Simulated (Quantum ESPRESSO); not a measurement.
# KCaCl3 (Cm): the Cl K absorption edge, part 3 of 4

Aim: the near-edge shape at the Cl K edge of KCaCl3 (Cm), and what the core hole does to it.

Quantum ESPRESSO 7.5; X-ray absorption near-edge structure, plane-wave PAW LDA, one-electron final states by a Lanczos continued fraction.

So far. Step 5 (Spectrum without a core hole, Cl atom 4): Main maxima below 24 eV (height): 2.2 eV (1.21), 4.8 eV (1.53), 5.6 eV (1.57), 6.9 eV (1.32), 10.0 eV (1.23) and 15.4 eV (1.59). 

### 10. Spectrum with FCH, Cl atom 3

The Lanczos recursion gives the spectrum without computing empty bands; each polarisation needs a run of its own on the full k mesh. xe0 is set between filled and empty states, and states below it are cut. The file of filecore holds the core orbital, taken from the hole-free data set.

File xspectra.in:

```
&input_xspectra
   calculation='xanes_dipole', edge='K'
   prefix='x', outdir='tmp', xiabs=3, xe0=3.3628
   xonly_plot=.false., x_save_file='xanes.sav'
   xniter=3000, xcheck_conv=20, xerror=0.005
   xcoordcrys=.false., xepsilon(1)=1, xepsilon(2)=0, xepsilon(3)=0
/
&plot
   xnepoint=413, xemin=-10, xemax=45, terminator=.true., cut_occ_states=.true.
   xgamma=0.4
/
&pseudos
   filecore='../Cl.wfc'
/
&cut_occ
   cut_desmooth=0.1, cut_stepl=0.05, cut_stepu=0.05, cut_ierror=1e-5
/
4 4 4 0 0 0
```

xspectra_1.in, as its differences from xspectra.in of step 10:

```diff
@@ -5,3 +5,3 @@
    xniter=3000, xcheck_conv=20, xerror=0.005
-   xcoordcrys=.false., xepsilon(1)=1, xepsilon(2)=0, xepsilon(3)=0
+   xcoordcrys=.false., xepsilon(1)=0, xepsilon(2)=1, xepsilon(3)=0
 /
```

xspectra_2.in, as its differences from xspectra_1.in of step 10:

```diff
@@ -5,3 +5,3 @@
    xniter=3000, xcheck_conv=20, xerror=0.005
-   xcoordcrys=.false., xepsilon(1)=0, xepsilon(2)=1, xepsilon(3)=0
+   xcoordcrys=.false., xepsilon(1)=0, xepsilon(2)=0, xepsilon(3)=1
 /
```

Launch:

```console
$ OMP_NUM_THREADS=1 mpirun --oversubscribe --bind-to none -np 4 xspectra.x -nk 4 -in xspectra.in > xspectra.out
```

What it wrote:

```text
     [... banner and references ...]
Reading input_file

     calculation: xanes_dipole

     xepsilon  [cartesian coordinates]:   1.000000   0.000000   0.000000

     xonly_plot: FALSE
        => complete calculation: Lanczos + spectrum plot

     filecore (core-wavefunction file): ../Cl.wfc

     main plot parameters:
        cut_occ_states: TRUE
        gamma_mode:  constant
        -> using xgamma [eV]:  0.40
        xemin [eV]: -10.00
        xemax [eV]:  45.00
        xnepoint:  413
        xe0 [eV]:   3.362800 (energy zero read in input file)

     WARNING: variable ef_r is obsolete

                      Reading SCF save directory: x.save

     tmp/x.save/

     Exchange-correlation= PZ
                           (   1   1   0   0   0   0   0)

     G-vector sticks info

                           Getting the Fermi energy

     From SCF save directory:
        ehomo [eV]:    1.4737 (highest occupied level)
        elumo [eV]:    5.2519 (lowest occupied level)
        ef    [eV]:    1.4737

     -> ef (in eV) will be written in x_save_file

                           Energy zero of the spectrum

     -> ef will NOT be used as energy zero of the spectrum
       (because xe0 read in input file)

     G-vector sticks info

     bravais-lattice index     =            0
     lattice parameter (alat)  =      10.2168  a.u.
     unit-cell volume          =    1066.8090 (a.u.)^3
     number of atoms/cell      =            5
     number of atomic types    =            4
     number of electrons       =        40.00
     number of Kohn-Sham states=           24
     kinetic-energy cutoff     =      51.0000  Ry
     charge density cutoff     =     310.0000  Ry
     Exchange-correlation= PZ
                           (   1   1   0   0   0   0   0)

     celldm(1)=  10.216836  celldm(2)=   0.000000  celldm(3)=   0.000000
     celldm(4)=   0.000000  celldm(5)=   0.000000  celldm(6)=   0.000000

     crystal axes: (cart. coord. in units of alat)
               a(1) = (  -0.000098   0.000000   1.000000 )
               a(2) = (   0.707085  -0.707353   0.000000 )
               a(3) = (   0.707085   0.707353   0.000000 )

     reciprocal axes: (cart. coord. in units 2 pi/alat)
               b(1) = ( -0.000000  0.000000  1.000000 )
               b(2) = (  0.707129 -0.706861  0.000069 )
               b(3) = (  0.707129  0.706861  0.000069 )

     PseudoPot. #1 for Ca:     Pseudo is Projector augmented-wave + core cor, Zval = 10.0

     ../pp/K.lda-spn-kjpaw.UPF
     Pseudo is Projector augmented-wave + core cor, Zval =  9.0
     Shape of augmentation charge: PSQ
     Using radial grid of 1165 points,  6 beta functions with:
                l(1) =   0
                l(2) =   0
                l(3) =   1
                l(4) =   1
                l(5) =   2
                l(6) =   2
     Q(r) pseudized with 0 coefficients

     PseudoPot. #3 for Cl:     Pseudo is Projector augmented-wave + core cor, Zval =  8.0

     PseudoPot. #4 for Cl:     Pseudo is Projector augmented-wave + core cor, Zval =  7.0

     atomic species   valence    mass     pseudopotential
     Ca               10.00     1.00000     Ca( 1.00)
     K                 9.00     1.00000     K ( 1.00)
     Cl0               8.00     1.00000     Cl( 1.00)
     Cl                7.00     1.00000     Cl( 1.00)

     No symmetry found

   Cartesian axes

     site n.     atom                  positions (alat units)
         1        Ca     tau(   1) = (   0.7040590   0.0000000   0.4852130  )
         2        K      tau(   2) = (   1.4113097  -0.0000000   0.9999850  )
         3        Cl0    tau(   3) = (   1.0570048  -0.3564336   0.4827760  )
         4        Cl     tau(   4) = (   0.7172963   0.0000000   0.9851410  )
         5        Cl     tau(   5) = (   1.0570048   0.3564336   0.4827760  )

     number of k points=    64
                       cart. coord. in units 2pi/alat
        k(    1) = (   0.0000000   0.0000000   0.0000000), wk =   0.0312500
        k(    2) = (   0.1767822   0.1767153   0.0000173), wk =   0.0312500
        k(    3) = (   0.3535645   0.3534305   0.0000345), wk =   0.0312500
        k(    4) = (   0.5303467   0.5301458   0.0000518), wk =   0.0312500
        k(    5) = (   0.1767822  -0.1767153   0.0000173), wk =   0.0312500
[...]
k(   62) = (   0.7071289  -0.3534305   0.7500691), wk =   0.0312500
        k(   63) = (   0.8839112  -0.1767153   0.7500863), wk =   0.0312500
        k(   64) = (   1.0606934   0.0000000   0.7501036), wk =   0.0312500

     Dense  grid:    98313 G-vectors     FFT dimensions: (  60,  60,  60)

     Smooth grid:    52515 G-vectors     FFT dimensions: (  48,  48,  48)

     The potential is recalculated from file :
     tmp/x.save/charge-density

     Starting wfcs are   28 atomic wfcs
     Checking if some PAW data can be deallocated...

               Reading core wavefunction file for the absorbing atom

     ../Cl.wfc successfully read

                              Attributing the PAW radii
                     for the absorbing atom [units: Bohr radius]

        PAW proj 1: r_paw(l= 0)= 1.95  (1.5*r_cut)
        PAW proj 2: r_paw(l= 0)= 1.95  (1.5*r_cut)
        PAW proj 3: r_paw(l= 1)= 2.40  (1.5*r_cut)
        PAW proj 4: r_paw(l= 1)= 2.40  (1.5*r_cut)

        NB: The calculation will not necessary use all these r_paw values.
            - For a edge in the electric-dipole approximation,
              only the r_paw(l=1) values are used.
            - For a K edge in the electric-quadrupole approximation,
              only the r_paw(l=2) values are used.

            - For a L2 or L3 edge in the electric-quadrupole approximation,

              all projectors (s, p and d) are used.

                          Starting XANES calculation
                     in the electric dipole approximation

     Method of calculation based on the Lanczos recursion algorithm
        - STEP 1: Construction of a kpoint-dependent Lanczos basis,
          in which the Hamiltonian is tridiagonal (each 'iter'
          corresponds to the calculation of one more Lanczos vector)
        - STEP 2: Calculation of the cross-section as a continued fraction
          averaged over the k-points.

     ... Begin STEP 1 ...

        Radial transition matrix element(s) used in the calculation of the
        initial vector of the Lanczos basis (|tilde{phi}_abs> normalized)
        | For PAW proj. (l=1) #1: radial matrix element =   0.019254763
        | For PAW proj. (l=1) #2: radial matrix element =   0.026369894

NB: the    16 k-point are not all listed below because npool=  4
        |-------------------------------------------------------------
        ! k-point #     1:  ( 0.0000,  0.0000,  0.0000),  0.0312,   1
        |-------------------------------------------------------------
 okvan= T
        |   Norm of the initial Lanczos vector: 0.18070042E-01
        |   Estimated error at iter     20:   1.00507432
        |   Estimated error at iter     40:   0.35298053
        |   Estimated error at iter     60:   0.24249474
        |   Estimated error at iter     80:   0.14944008
        |   Estimated error at iter    100:   0.11532601
[...]
!   => CONVERGED at iter    360 with error=  0.00318600
        |-------------------------------------------------------------
        ! k-point #     2:  ( 0.1768,  0.1767,  0.0000),  0.0312,   1
        |-------------------------------------------------------------
 okvan= T
        |   Norm of the initial Lanczos vector: 0.18065038E-01
[...]
!   => CONVERGED at iter    380 with error=  0.00438095
        |-------------------------------------------------------------
     [... 13 further k-points ...]
        ! k-point #    16:  ( 1.0607,  0.0000,  0.0001),  0.0312,   1
        |-------------------------------------------------------------
 okvan= T
        |   Norm of the initial Lanczos vector: 0.18065397E-01
[...]
|   Estimated error at iter    380:   0.00683853
        |   Estimated error at iter    400:   0.00865603
        |   Estimated error at iter    420:   0.00563991
        !   => CONVERGED at iter    440 with error=  0.00291193

     Results of STEP 1 successfully written in x_save_file
     x_save_file name:
     ->  xanes.sav
     x_save_file version:  2

     ... End STEP 1 ...

     ... Begin STEP 2 ...

     The spectrum is calculated using the following parameters:
        xe0 [eV]:    3.3628
        the occupied states are elimintate from the spectrum
        xemin [eV]: -10.00
        xemax [eV]:  45.00
        xnepoint:  413
        constant broadening parameter [eV]:    0.400
        Core level energy [eV]:  -2822.
         (from electron binding energy of neutral atoms in X-ray data booklet)

     Cross-section successfully written in xanes.dat

     ... End STEP 2 ...

                                END JOB XSpectra
```

It took 49 s on 4 MPI ranks of AMD EPYC 9R14 (Zen 4), shared host; peak memory 0.15 GiB; 3.2 min of CPU time.

The Cl K spectrum, Cl atom 3, full core hole (charged cell) (energy from the lowest empty level; intensity scaled to a mean of 1 over the first 20 eV; the points at xe0, where the cut of filled states can leave a spike, are interpolated; polarised curves are means over the symmetry-equivalent atoms):

| E (eV) | isotropic | ε ∥ x | ε ∥ z |
| --- | --- | --- | --- |
| -2.0 | 0.05 | 0.05 | 0.05 |
| -0.5 | 0.09 | 0.09 | 0.10 |
| 1.0 | 0.51 | 0.47 | 0.59 |
| 2.5 | 1.13 | 1.15 | 1.07 |
| 4.0 | 1.13 | 1.24 | 0.92 |
| 5.5 | 1.47 | 1.57 | 1.28 |
| 7.0 | 0.77 | 0.96 | 0.39 |
| 8.5 | 0.55 | 0.56 | 0.52 |
| 10.0 | 0.92 | 0.81 | 1.14 |
| 11.5 | 0.65 | 0.62 | 0.71 |
| 13.0 | 0.91 | 0.85 | 1.04 |
| 14.5 | 1.64 | 1.44 | 2.04 |
| 16.0 | 1.36 | 1.36 | 1.37 |
| 17.5 | 1.04 | 1.07 | 0.97 |
| 19.0 | 1.07 | 1.12 | 0.98 |
| 20.5 | 0.95 | 1.00 | 0.83 |
| 22.0 | 0.96 | 0.97 | 0.94 |
| 23.5 | 0.99 | 0.97 | 1.05 |
| 25.0 | 1.17 | 1.24 | 1.04 |
| 26.5 | 1.71 | 1.87 | 1.39 |
| 28.0 | 1.24 | 1.19 | 1.36 |
| 29.5 | 1.12 | 1.11 | 1.15 |
| 31.0 | 0.94 | 0.91 | 0.99 |

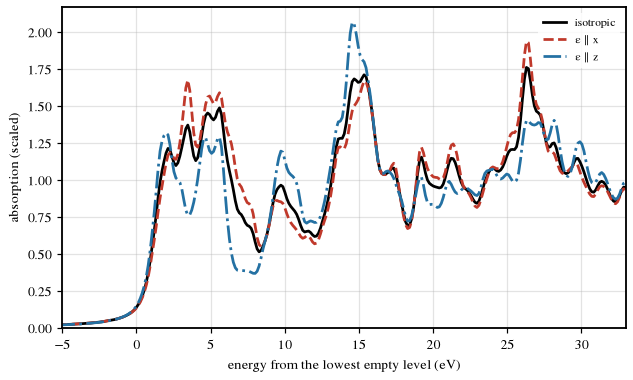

The Cl K edge, Cl atom 3, full core hole (charged cell): main maxima at 4.8, 5.6 and 15.3 eV.

Main maxima below 24 eV (height): 2.1 eV (1.21), 3.5 eV (1.37), 4.8 eV (1.45), 5.6 eV (1.49), 15.3 eV (1.71) and 19.2 eV (1.16). 

The hole costs E(hole) − E(ground) = 2821.82 eV, and the lowest empty level of the hole cell lies at 5.25 eV, which puts the zero at 2827.08 eV. One term is added: -17.80 eV, since the hole is spin-paired here and a spin-polarised one costs that much less in the free atom (computed apart). The photon energy is then 2809.28 eV. The functional and the charged cell's background leave an error in such absolute values: in the free atom LDA prices this hole 9.7 eV below PBE (computed apart), and PBE is itself good to a few eV.

### 11. Another broadening

The final state's lifetime shortens with energy, so measured features broaden above the edge; the saved Lanczos coefficients are redrawn with a width that grows.

File xspectra_plot.in:

```
&input_xspectra
   calculation='xanes_dipole', edge='K'
   prefix='x', outdir='tmp', xiabs=3, xe0=3.3628
   xonly_plot=.true., x_save_file='xanes.sav'
   xniter=3000, xcheck_conv=20, xerror=0.005
   xcoordcrys=.false., xepsilon(1)=1, xepsilon(2)=0, xepsilon(3)=0
/
&plot
   xnepoint=413, xemin=-10, xemax=45, terminator=.true., cut_occ_states=.true.
   gamma_mode='variable', gamma_energy(1)=4, gamma_energy(2)=25, gamma_value(1)=0.32, gamma_value(2)=2.5
/
&pseudos
   filecore='../Cl.wfc'
/
&cut_occ
   cut_desmooth=0.1, cut_stepl=0.05, cut_stepu=0.05, cut_ierror=1e-5
/
4 4 4 0 0 0
```

Launch:

```console
$ OMP_NUM_THREADS=1 xspectra.x -in xspectra_plot.in > xspectra_plot.out
```

What it wrote:

```text
     [... banner and references ...]
Reading input_file
     -------------------------------------------------------------------------

     calculation: xanes_dipole

     xonly_plot: TRUE
        => only the spectrum plot

     main plot parameters:
        cut_occ_states: TRUE
        gamma_mode:  variable
        -> first, constant up to point ( 4.00, 0.32) [eV]
        -> then, linear up to point (25.00, 2.50) [eV]
        -> finally, constant up to xemax
        xemin [eV]: -10.00
        xemax [eV]:  45.00
        xnepoint:  413
[...]
xemin [eV]: -10.00
        xemax [eV]:  45.00
        xnepoint:  413
        energy-dependent broadening parameter:
         -> first, constant up to point ( 4.00, 0.32) [eV]
         -> then, linear up to point (25.00, 2.50) [eV]
         -> finally, constant up to xemax
        Core level energy [eV]:  -2822.
         (from electron binding energy of neutral atoms in X-ray data booklet)

     Cross-section successfully written in xanes.dat

     -------------------------------------------------------------------------
                                END JOB XSpectra
     -------------------------------------------------------------------------
[key lines of the parts left out:]
Fermi level [eV]:   1.4737
```

Elapsed: 4.1 s, on 1 MPI rank; peak memory 0.05 GiB.

With a Lorentzian half width 0.32 eV up to 4 eV, rising linearly to 2.5 eV at 25 eV (counted from xe0, 1.9 eV below the zero used here), the maxima are 2.1 eV (1.32), 3.5 eV (1.36), 4.8 eV (1.38), 9.9 eV (0.85) and 14.9 eV (1.26).

### 12. Spectrum with FCH, other settings, Cl atom 3

This attempt departs from the first core-hole run: terminator from yes to no and limit of Lanczos steps from 3000 to 60.

File xspectra.in:

```
&input_xspectra
   calculation='xanes_dipole', edge='K'
   prefix='x', outdir='tmp', xiabs=3, xe0=3.3628
   xonly_plot=.false., x_save_file='xanes.sav'
   xniter=60, xcheck_conv=20, xerror=0.005
   xcoordcrys=.false., xepsilon(1)=1, xepsilon(2)=0, xepsilon(3)=0
/
&plot
   xnepoint=413, xemin=-10, xemax=45, terminator=.false., cut_occ_states=.true.
   xgamma=0.4
/
&pseudos
   filecore='../Cl.wfc'
/
&cut_occ
   cut_desmooth=0.1, cut_stepl=0.05, cut_stepu=0.05, cut_ierror=1e-5
/
4 4 4 0 0 0
```

Launch:

```console
$ OMP_NUM_THREADS=1 mpirun --oversubscribe --bind-to none -np 4 xspectra.x -nk 4 -in xspectra.in > xspectra.out
```

What it wrote:

```text
     [... banner and references ...]
Reading input_file

     calculation: xanes_dipole

     xepsilon  [cartesian coordinates]:   1.000000   0.000000   0.000000

     xonly_plot: FALSE
        => complete calculation: Lanczos + spectrum plot

     filecore (core-wavefunction file): ../Cl.wfc

     main plot parameters:
        cut_occ_states: TRUE
        gamma_mode:  constant
        -> using xgamma [eV]:  0.40
        xemin [eV]: -10.00
        xemax [eV]:  45.00
        xnepoint:  413
        xe0 [eV]:   3.362800 (energy zero read in input file)

[...]
Results of STEP 1 successfully written in x_save_file
     x_save_file name:
     ->  xanes.sav
     x_save_file version:  2

     ... End STEP 1 ...

     ... Begin STEP 2 ...

     The spectrum is calculated using the following parameters:
        xe0 [eV]:    3.3628
        the occupied states are elimintate from the spectrum
        xemin [eV]: -10.00
        xemax [eV]:  45.00
        xnepoint:  413
        constant broadening parameter [eV]:    0.400
        Core level energy [eV]:  -2822.
         (from electron binding energy of neutral atoms in X-ray data booklet)

     Cross-section successfully written in xanes.dat

     ... End STEP 2 ...

                                END JOB XSpectra
```

Wall time 16 s (4 MPI ranks); peak memory 0.15 GiB.

The run stopped without converging, so none of its numbers is a property of the system.

The fault put into the input: a short continued fraction without a terminator.

The first core-hole run, which has the sound setting, is the one that is kept.

### 13. Cell with FCH, Cl atom 4

The holes are 5.4 Å apart. The excited electron is left out and a uniform background balances the charge.

File scf.in:

```
&control
   calculation='scf', prefix='x', pseudo_dir='../pp', outdir='tmp', tprnfor=.true.
/
&system
   ibrav=0, nat=5, ntyp=4, nbnd=24
   ecutwfc=51, ecutrho=310
   occupations='fixed'
   tot_charge=1
/
&electrons
   conv_thr=5.0e-08, electron_maxstep=120
   mixing_beta=0.5
/
ATOMIC_SPECIES
Ca 1.0 Ca.lda-spn-kjpaw.UPF
K 1.0 K.lda-spn-kjpaw.UPF
Cl 1.0 Cl.lda-nl-kjpaw.UPF
Cl0 1.0 Cl.lda-nl-kjpaw-1sch.UPF
CELL_PARAMETERS angstrom
  -0.00052800 0.00000000 5.40651700
  3.82286500 -3.82431400 0.00000000
  3.82286500 3.82431400 0.00000000
ATOMIC_POSITIONS crystal
Ca   0.48521300 0.49789400 0.49789400
K    0.99998500 0.99804700 0.99804700
Cl   0.48277600 0.99942100 0.49552300
Cl0  0.98514100 0.50728900 0.50728900
Cl   0.48277600 0.49552300 0.99942100
K_POINTS automatic
4 4 4 0 0 0
```

Launch:

```console
$ OMP_NUM_THREADS=1 mpirun --oversubscribe --bind-to none -np 4 pw.x -nk 4 -in scf.in > scf.out
```

What it wrote:

```text
     [... banner and references ...]
[banner, memory and clock lines left out]
using ibrav=0 with symmetry is DISCOURAGED, use correct ibrav instead

     G-vector sticks info

     bravais-lattice index     =            0
     lattice parameter (alat)  =      10.2168  a.u.
     unit-cell volume          =    1066.8090 (a.u.)^3
     number of atoms/cell      =            5
     number of atomic types    =            4
     number of electrons       =        40.00
[...]
Forces acting on atoms (cartesian axes, Ry/au):

     atom    1 type  1   force =     0.00004154    0.00000000    0.00026568
     atom    2 type  2   force =     0.00054643    0.00000000    0.00226680
     atom    3 type  3   force =    -0.00066694    0.00134278   -0.00120072
     atom    4 type  4   force =     0.00074593    0.00000000   -0.00013105
     atom    5 type  3   force =    -0.00066694   -0.00134278   -0.00120072

     Total force =     0.003669     Total SCF correction =     0.000067

     XML data file, charge density, pseudopotentials, collected wavefunctions
[key lines of the parts left out:]
!    total energy              =    -472.81996919 Ry
convergence has been achieved in   8 iterations
```

The job ended after 16 s (4 MPI ranks; peak memory 0.21 GiB; 63 s of CPU time).

Energy with the hole: -69570.377 eV, cores included.

(Continued in part 4 of 4.)

[Banner, clock and machine lines of the logs are left out without a mark of their own.]

[Logs are printed without paths, hosts, clocks, repeated set-up lines and the standing remarks that a program may print on its own settings, such as how far it seeks lower states.]

[Hosts, paths, dates, database ids (printed as entryN), source tags and the programs' standing remarks are cut or masked in the printed files.]

[Lists of maxima count a maximum above −3 eV only where it reaches 4 % of the highest in the window and stands out from its surroundings by 2 % of it (1.5 % where it reaches 55 %); shoulders and weaker maxima are passed over, and of the rest the first, up to two pre-edge ones and the few strongest are named.]
